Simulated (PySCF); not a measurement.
C₆H₆BFO₂ (SMILES OB(O)c1ccccc1F)

```tsv
atom	x (Å)	y (Å)	z (Å)
O	2.4449	-1.3264	0.2977
B	1.9256	-0.0867	0.0291
O	2.6944	1.0141	-0.2007
C	0.3619	0.0194	-0.0038
C	-0.4108	-1.1331	0.2263
C	-1.8020	-1.1067	0.2122
C	-2.4652	0.0960	-0.0364
C	-1.7371	1.2595	-0.2690
C	-0.3475	1.2000	-0.2488
F	0.3127	2.3373	-0.4769
H	3.4030	-1.3884	0.3143
H	3.6446	0.8777	-0.1641
H	0.1134	-2.0715	0.4208
H	-2.3706	-2.0209	0.3946
H	-3.5573	0.1317	-0.0500
H	-2.2256	2.2153	-0.4663
```

Geometry: PBE0-D3(BJ)/ma-def2-SVP.

These are results of DFT single point, gas phase, functional wB97X (PySCF), not measurements.

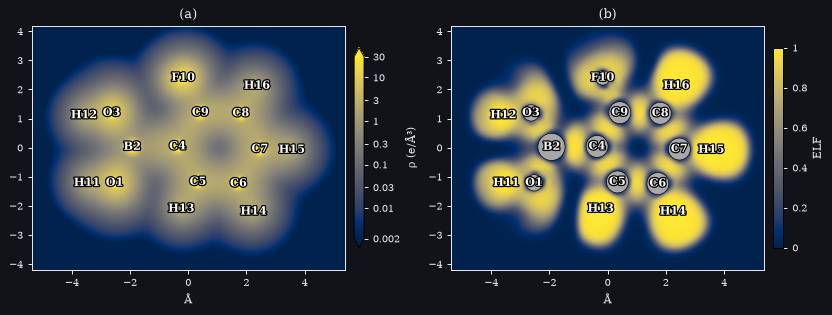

Figure 1. (a) electron density; (b) electron localisation function on the molecular plane. Grey discs cover the atomic cores in the ELF map.

### What does the map show?

- The plane passes through O, B, C, F and H nuclei.
- C–F (1.33 Å): ρ is about 2.3 e/Å³ halfway; the ELF peaks at about 0.85 between the atoms (a polar covalent bond).
- B–O (1.36 Å): the density is about 2.1 e/Å³ at the midpoint; the ELF peaks at about 0.90 between the atoms (a polar covalent bond).
- C–C (1.39 Å): ρ is about 2.1 e/Å³ halfway; the ELF peaks at about 0.95 between the atoms (localised, covalent bonding).
- C–B (1.57 Å): ρ is about 1.4 e/Å³ halfway; the ELF peaks at about 1 between the atoms (a shared electron pair).
- O–H (0.96 Å): ρ is about 3.7 e/Å³ halfway; the ELF climbs to about 1 towards the hydrogen, as it does in any bond to H (an ordinary covalent bond to hydrogen).
- The ELF also peaks beside O1 and O3, away from the bonds: lone-pair regions.

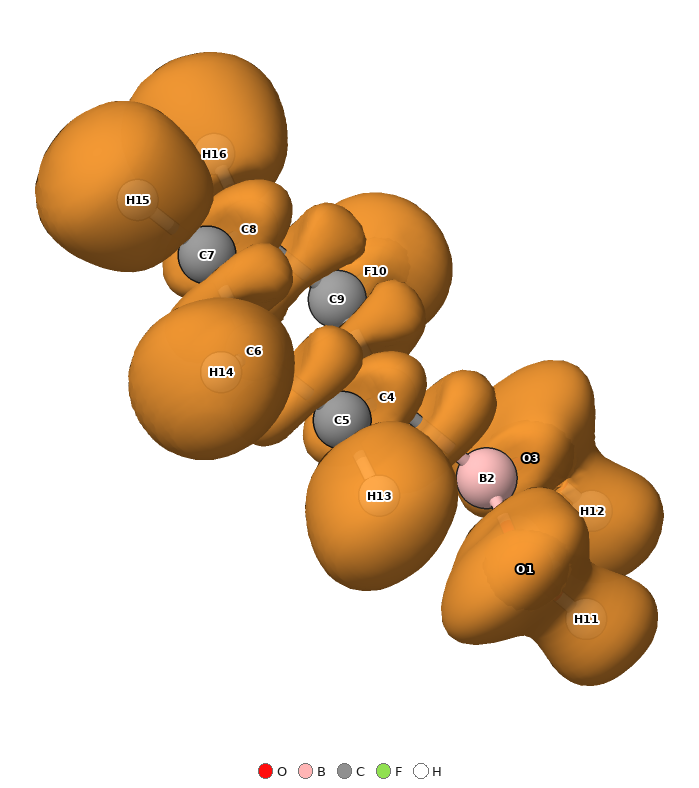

Figure 2. Isosurface of the electron localisation function at 0.75 (orange), seen at an oblique angle. Only the valence region is drawn (cores and ρ < 0.01 e/Å³ removed).

### Describe the localisation domains.

The surface consists of one region between bonded B–C atoms (shared pairs), six regions between bonded C–C atoms (shared pairs), four regions around hydrogen nuclei, one region on F in which the atom's valence shell and bonds are merged and two joined regions spread over several atoms (H, O), in which their bonds and any lone pairs are merged.

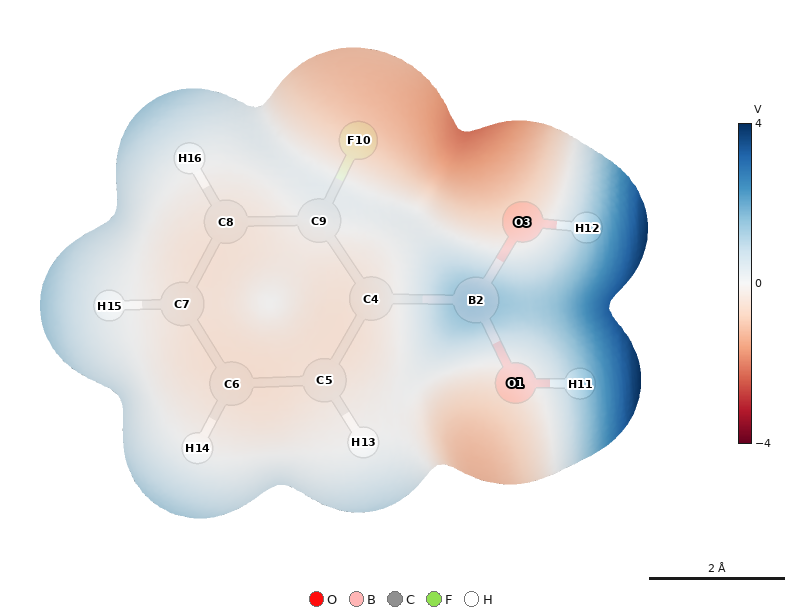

Figure 3. The molecular electrostatic potential painted on the density surface at 0.004 e/bohr³, seen across its widest extent; red is negative and blue positive.

### Where is the surface potential most negative and most positive?

The most negative region (about −2.0 V) lies over O3 and F10, the most positive (about +3.8 V) over H11 and H12.

The PySCF run behind this (16 atoms in its input) took 22 s on one thread of Arm Neoverse V1, with a peak memory of 1 GiB. The host was shared with other jobs.
